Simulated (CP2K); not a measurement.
# C4H4 (1-buten-3-yne): levels of theory compared

Aim: a comparison of 3 runs (HF/3-21G, GFN2-xTB, GFN1-xTB) of C4H4 (1-buten-3-yne). 

The calculation is run with CP2K 2026.2.

## (1) Starting point

C4H4: 8 atoms, total charge 0, spin state singlet. SMILES: `C#CC=C`. One bond was lengthened or shortened from a relaxed shape.

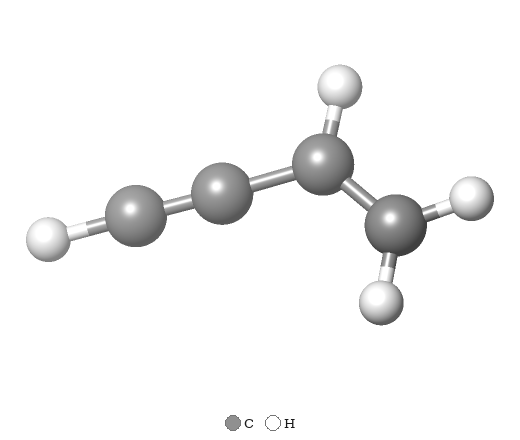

Viewed from a chosen angle; carbon grey, hydrogen white.

## (2) The energy at HF/3-21G (run 1)

run.inp reads:

```
&FORCE_EVAL
    METHOD Quickstep
    &DFT
        BASIS_SET_FILE_NAME ./3_21g.basis
        POTENTIAL_FILE_NAME POTENTIAL
        &QS
            METHOD GAPW
            EPS_DEFAULT 1.0E-10
        &END QS
        &MGRID
            CUTOFF 280
            REL_CUTOFF 50
            NGRIDS 4
        &END MGRID
        &POISSON
            PERIODIC NONE
            POISSON_SOLVER MULTIPOLE
        &END POISSON
        &SCF
            SCF_GUESS ATOMIC
            EPS_SCF 1.0E-07
            MAX_SCF 100
            ADDED_MOS 10
            &DIAGONALIZATION
                ALGORITHM STANDARD
            &END DIAGONALIZATION
            &MIXING
                METHOD DIRECT_P_MIXING
                ALPHA 0.4
            &END MIXING
        &END SCF
        &XC
            &XC_FUNCTIONAL NONE
            &END XC_FUNCTIONAL
            &HF
                FRACTION 1
                &SCREENING
                    EPS_SCHWARZ 1.0E-10
                &END SCREENING
                &MEMORY
                    MAX_MEMORY 1050
                &END MEMORY
            &END HF
        &END XC
        &PRINT
            &MOMENTS
                PERIODIC F
                REFERENCE COM
                MAX_MOMENT 1
            &END MOMENTS
            &MO ON
                ENERGIES T
                OCCUPATION_NUMBERS T
                NDIGITS 6
                &EACH
                    QS_SCF 0
                &END EACH
                ADD_LAST NUMERIC
            &END MO
            &LOWDIN ON
            &END LOWDIN
            &HIRSHFELD OFF
            &END HIRSHFELD
        &END PRINT
    &END DFT
    &SUBSYS
        &CELL
            ABC 10.2 11.3 9.5
            PERIODIC NONE
        &END CELL
        &COORD
            C     -0.991517     1.482537    -0.817073
            C     -0.244467     0.738337    -0.237833
            C      0.657203    -0.107643     0.456197
            C      0.547523    -1.433923     0.511197
            H     -1.757270     2.231190    -1.409380
            H      1.479613     0.388077     0.965577
            H      1.269513    -2.026933     1.058537
            H     -0.261347    -1.955273     0.013657
        &END COORD
        &TOPOLOGY
            &CENTER_COORDINATES
            &END CENTER_COORDINATES
        &END TOPOLOGY
        &KIND C
            BASIS_SET 3-21G
            POTENTIAL ALL
            LEBEDEV_GRID 194
            RADIAL_GRID 100
        &END KIND
        &KIND H
            BASIS_SET 3-21G
            POTENTIAL ALL
            LEBEDEV_GRID 194
            RADIAL_GRID 100
        &END KIND
    &END SUBSYS
&END FORCE_EVAL

&GLOBAL
    PROJECT_NAME run
    RUN_TYPE ENERGY
    PRINT_LEVEL MEDIUM
&END GLOBAL
```

Command:

```console
$ OMP_NUM_THREADS=1 cp2k.psmp run.inp > run.out
```

What it wrote:

```text
CP2K| version string:                                       CP2K version 2026.2
[...]
 GLOBAL| Method name                                                        CP2K
[...]
 GLOBAL| Run type                                                         ENERGY
[...]
 DFT| Spin restricted Kohn-Sham (RKS) calculation                            RKS
 DFT| Multiplicity                                                             1
[...]
 DFT| Charge                                                                   0
[...]
 QS| Method:                                                                GAPW
[...]
 QS| Density cutoff [a.u.]:                                                140.0
[...]
 QS| Relative density cutoff [a.u.]:                                        25.0
[...]
                             - Atoms:                                          8
[...]
                             - Spherical basis functions:                     44
[...]
 Number of electrons:                                                         28
[...]
     1 P_Mix/Diag. 0.40E+00    0.4     0.79054455      -154.1237806708 -1.54E+02
[...]
    21 DIIS/Diag.  0.17E-06    0.3     0.00000007      -152.8394828942 -3.98E-13
  *** SCF run converged in    21 steps ***
[...]
  Overlap energy of the core charge distribution:               0.00007281391497
  Self energy of the core charge distribution:               -122.09288231168242
  Core Hamiltonian energy:                                    -27.12627457593672
  Hartree energy:                                              50.81135925060928
  Exchange-correlation energy:                                  0.00000000000000
  Hartree-Fock Exchange energy:                               -21.89323208291301
[...]
                     Mulliken Population Analysis
 #  Atom  Element  Kind  Atomic population                           Net charge
       1     C        1          6.280892                             -0.280892
       2     C        1          6.193687                             -0.193687
       3     C        1          6.205354                             -0.205354
       4     C        1          6.382295                             -0.382295
       5     H        2          0.654926                              0.345074
       6     H        2          0.740943                              0.259057
       7     H        2          0.775392                              0.224608
       8     H        2          0.766510                              0.233490
 # Total charge                             28.000000                 -0.000000
[...]
  Dipole moment [Debye]
    X=  0.7368487E-01 Y= -0.2852121E+00 Z=  0.7788934E-01  Total=      0.3047001
 ENERGY| Total FORCE_EVAL ( QS ) energy [hartree]           -152.839482894152297
[...]
```

Run time: 6.9 s. Hardware: 1 thread of Arm Neoverse V1, shared host; peak memory 0.55 GiB.

## (3) The energy at GFN2-xTB (run 2)

run.inp reads:

```
&GLOBAL
  PROJECT run
  RUN_TYPE ENERGY
  PRINT_LEVEL MEDIUM
&END GLOBAL

&FORCE_EVAL
  METHOD QS
  &DFT
    &QS
      METHOD XTB
      EPS_DEFAULT 1.0E-10
      &XTB
        GFN_TYPE TBLITE
        &TBLITE
          METHOD GFN2
        &END TBLITE
        CHECK_ATOMIC_CHARGES F
      &END XTB
    &END QS
    &POISSON
      PERIODIC NONE
      POISSON_SOLVER ANALYTIC
    &END POISSON
    &SCF
      SCF_GUESS ATOMIC
      EPS_SCF 1.0E-07
      MAX_SCF 150
      ADDED_MOS 8
      &DIAGONALIZATION
        ALGORITHM STANDARD
      &END DIAGONALIZATION
      &MIXING
        METHOD DIRECT_P_MIXING
        ALPHA 0.4
      &END MIXING
      &SMEAR ON
        METHOD FERMI_DIRAC
        ELECTRONIC_TEMPERATURE [K] 300
      &END SMEAR
    &END SCF
    &PRINT
      &MOMENTS
        PERIODIC F
        REFERENCE COM
        MAX_MOMENT 1
      &END MOMENTS
      &MO ON
        ENERGIES T
        OCCUPATION_NUMBERS T
        NDIGITS 6
        &EACH
          QS_SCF 0
        &END EACH
        ADD_LAST NUMERIC
      &END MO
      &HIRSHFELD OFF
      &END HIRSHFELD
    &END PRINT
  &END DFT
  &SUBSYS
    &CELL
      ABC 15.2 16.3 14.5
      PERIODIC NONE
    &END CELL
    &COORD
      UNIT bohr
      C     -1.8736956     2.8015889    -1.5440442
      C     -0.4619757     1.3952547    -0.4494392
      C      1.2419337    -0.2034158     0.8620874
      C      1.0346685    -2.7097218     0.9660223
      H     -3.3207590     4.2163380    -2.6633422
      H      2.7960633     0.7333592     1.8246761
      H      2.3990319    -3.8303482     2.0003450
      H     -0.4938743    -3.6949305     0.0258080
    &END COORD
    &TOPOLOGY
      &CENTER_COORDINATES
      &END CENTER_COORDINATES
    &END TOPOLOGY
  &END SUBSYS
&END FORCE_EVAL
```

Command:

```console
$ OMP_NUM_THREADS=1 cp2k.psmp run.inp > run.out
```

What it wrote:

```text
CP2K| version string:                                       CP2K version 2026.2
[...]
 GLOBAL| Method name                                                        CP2K
[...]
 GLOBAL| Run type                                                         ENERGY
[...]
                             - Atoms:                                          8
[...]
                             - Spherical basis functions:                     20
[...]
 Number of electrons:                                                         20
[...]
  *** SCF run converged in    13 steps ***
[...]
  Fermi energy:                                                -0.27129625195846
[...]
 TB_DIPOLE| Moment [Debye]          0.18368703      -0.13155545       0.13742725
 TB_DIPOLE| Derivative [a.u.]       0.00000000       0.00000000       0.00000000
[...]
 ENERGY| Total FORCE_EVAL ( QS ) energy [hartree]            -10.474131713715202
[...]
```

Wall time 0.28 s (1 thread of Arm Neoverse V1, shared host).

## (4) A single-point energy at GFN1-xTB (run 3)

molecule.xyz reads:

```xyz
8

C     -0.991517     1.482537    -0.817073
C     -0.244467     0.738337    -0.237833
C      0.657203    -0.107643     0.456197
C      0.547523    -1.433923     0.511197
H     -1.757270     2.231190    -1.409380
H      1.479613     0.388077     0.965577
H      1.269513    -2.026933     1.058537
H     -0.261347    -1.955273     0.013657
```

gas.inp reads:

```
&GLOBAL
  PROJECT gas
  RUN_TYPE ENERGY
  PRINT_LEVEL MEDIUM
&END GLOBAL

&FORCE_EVAL
  METHOD Quickstep
  &DFT
    CHARGE 0
    MULTIPLICITY 1
    &QS
      METHOD XTB
      EPS_DEFAULT 1.0E-10
      &XTB
        GFN_TYPE TBLITE
        &TBLITE
          METHOD GFN1
        &END TBLITE
        CHECK_ATOMIC_CHARGES F
      &END XTB
    &END QS
    &POISSON
      PERIODIC NONE
      POISSON_SOLVER ANALYTIC
    &END POISSON
    &SCF
      SCF_GUESS ATOMIC
      EPS_SCF 1.0E-07
      MAX_SCF 150
      ADDED_MOS 2
      &DIAGONALIZATION
        ALGORITHM STANDARD
      &END DIAGONALIZATION
      &MIXING
        METHOD DIRECT_P_MIXING
        ALPHA 0.4
      &END MIXING
      &SMEAR ON
        METHOD FERMI_DIRAC
        ELECTRONIC_TEMPERATURE [K] 300
      &END SMEAR
    &END SCF
    &PRINT
      &MOMENTS
        PERIODIC F
        REFERENCE COM
        MAX_MOMENT 1
      &END MOMENTS
      &MO ON
        ENERGIES T
        OCCUPATION_NUMBERS T
        NDIGITS 6
        &EACH
          QS_SCF 0
        &END EACH
        ADD_LAST NUMERIC
      &END MO
      &HIRSHFELD OFF
      &END HIRSHFELD
    &END PRINT
  &END DFT
  &SUBSYS
    &CELL
      ABC [angstrom] 11.2 12.3 10.5
      PERIODIC NONE
    &END CELL
    &TOPOLOGY
      COORD_FILE_NAME molecule.xyz
      COORD_FILE_FORMAT XYZ
      &CENTER_COORDINATES
      &END CENTER_COORDINATES
    &END TOPOLOGY
  &END SUBSYS
&END FORCE_EVAL
```

Command:

```console
$ OMP_NUM_THREADS=1 cp2k.psmp -i gas.inp > gas.out 2>&1
```

What it wrote:

```text
CP2K| version string:                                       CP2K version 2026.2
[...]
 GLOBAL| Method name                                                        CP2K
[...]
 GLOBAL| Run type                                                         ENERGY
[...]
                             - Atoms:                                          8
[...]
                             - Spherical basis functions:                     24
[...]
 Number of electrons:                                                         20
[...]
  *** SCF run converged in    10 steps ***
[...]
  Fermi energy:                                                -0.30881539890939
[...]
 TB_DIPOLE| Moment [Debye]          0.20951078      -0.21659495       0.16323285
 TB_DIPOLE| Derivative [a.u.]       0.00000000       0.00000000       0.00000000
[...]
 ENERGY| Total FORCE_EVAL ( QS ) energy [hartree]            -10.489892406143994
[...]
```

Wall time 0.26 s (1 thread of Arm Neoverse V1, shared host).

## (5) All runs side by side

```csv
run,level,scheme,iteration cap,energy (Eh),dipole moment (D),HOMO energy (eV),LUMO energy (eV),wall time
1,HF/3-21G,GAPW,100,-152.839483,0.30,-9.29,3.44,6.9 s
2,GFN2-xTB,–,150,-10.474132,0.26,-10.67,-6.49,0.28 s
3,GFN1-xTB,–,150,-10.489892,0.34,-11.71,-7.51,0.26 s
```

## (6) Results

```
                                        quantity         value
                             run 3: total energy  -10.48989 Eh
run 3: dipole moment (from atomic charges alone)        0.34 D
                              run 3: HOMO energy     -11.71 eV
                              run 3: LUMO energy      -7.51 eV
                            run 3: HOMO–LUMO gap       4.20 eV
                        run 3: dispersion energy  -5.34 kJ/mol
```

What this shows: The dipole moment (its size) runs from 0.26 D (GFN2-xTB) to 0.34 D (GFN1-xTB). Some of these are taken from atomic charges alone. The HOMO–LUMO gap runs from 4.18 eV (GFN2-xTB) to 12.73 eV (HF/3-21G). The two ends differ in method and basis and Hamiltonian. Force-field and semi-empirical energies have zeros of their own, so their totals don't compare. All runs together took 7.4 s, the longest 6.9 s.
